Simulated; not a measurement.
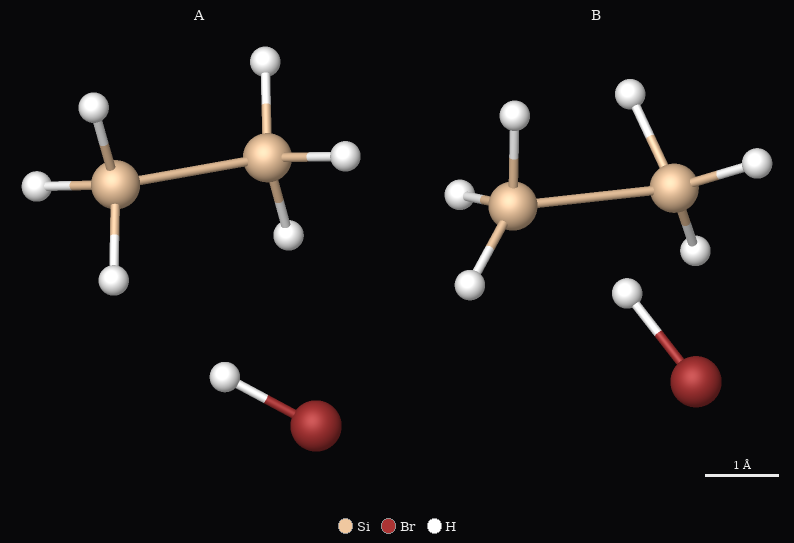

Two geometries of Si2H7Br (started from a transition state, displaced along its imaginary mode), drawn at one scale. One is the start of a relaxation, the other its converged end. Style: ball-and-stick. Shown at a tilt.

All numbers below come from RKS PBE0-D4/def2-TZVP. Settings: force threshold 0.005 eV/Å; at most 200 steps.

**Which of the two is the end point?**

Structure A is the relaxed one. After 18 geometry steps the energy has fallen by 98.3 kJ/mol. Largest force component: 0.94 eV/Å at the start, 0.00051 eV/Å at the end. The forces were under the threshold at step 15 (counted from 0), but the run went on from there. The atom that moves furthest after the best rigid fit is an H atom (1.33 Å). Largest moves by element: H 1.33 Å, Br 0.69 Å, Si 0.48 Å. Some distances before and after: H–Si 1.854 → 3.572 Å, H–Si 1.974 → 3.147 Å, Br–Si 2.970 → 4.113 Å, Br–Si 3.499 → 4.361 Å. Bond angles that change, for instance: Si–Si–H 80.8° → 108.7°, H–Si–Si 130.9° → 111.0°, H–Si–Si 96.0° → 110.8°. The run took 46 s on 4 threads of Arm Neoverse V2 (shared host).
